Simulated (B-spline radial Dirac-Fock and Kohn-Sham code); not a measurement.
Radium (Z = 88). Level of theory: a Dirac–Hartree–Slater potential of the neutral atom, no hole, surface-current nucleus; calculated with a radial B-spline solver.

Predict the main features of the following plot. Internal conversion coefficients by shell for magnetic multipoles at a transition energy of 285 keV (K and L shells).

The shells shown sum to 0.783 (M1), 2.75 (M2), 8.38 (M3), 29.1 (M4), 118 (M5). The largest bar is K for M1, K for M2, K for M3, K for M4, L3 for M5.

The result:

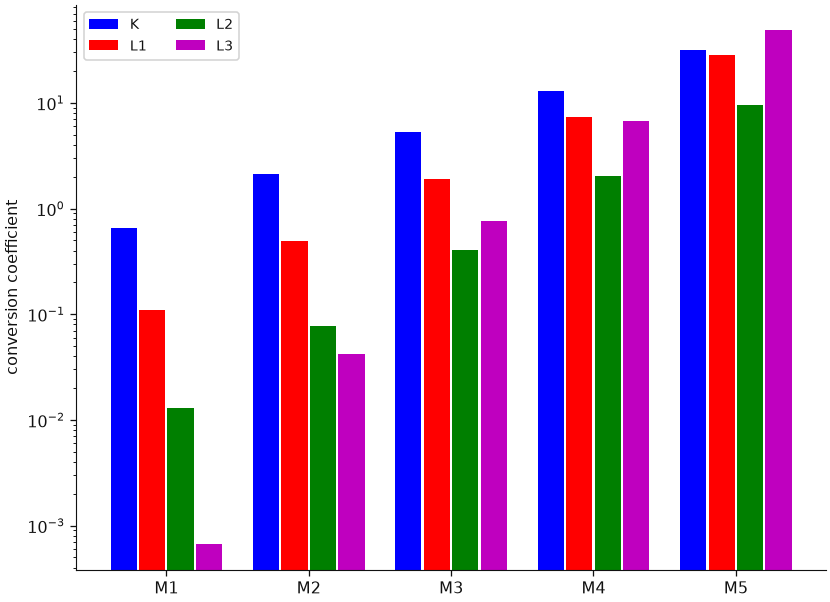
